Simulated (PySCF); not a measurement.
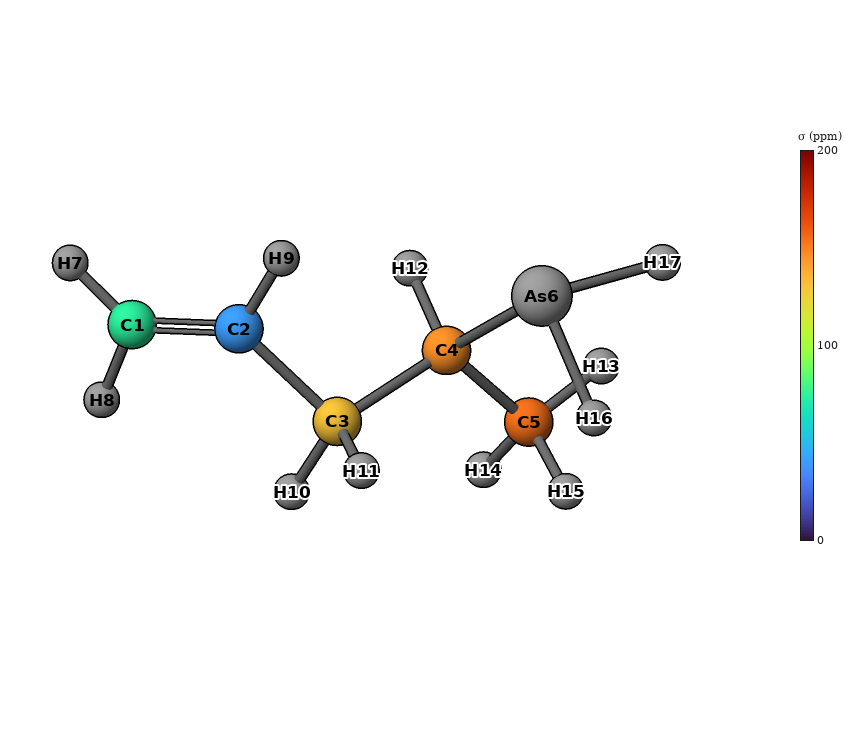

Atoms are coloured by their isotropic NMR shieldings (C only, the others grey). Geometry: a frame of a GFN2-xTB molecular-dynamics simulation, not a minimum. Level of theory: GIAO PBE0/pcSseg-1 NMR shielding, non-relativistic, gas phase (PySCF 2.14.0).

Give the isotropic NMR shieldings of the C atoms atom by atom.

```csv
atom,σ (ppm)
C1,73.5
C2,41.3
C3,130.3
C4,145.2
C5,153.5
```

The PBE0/pcSseg-1 NMR shielding run behind this (17 atoms in its input) needed 88 s (wall time) on one thread (processor not recorded).
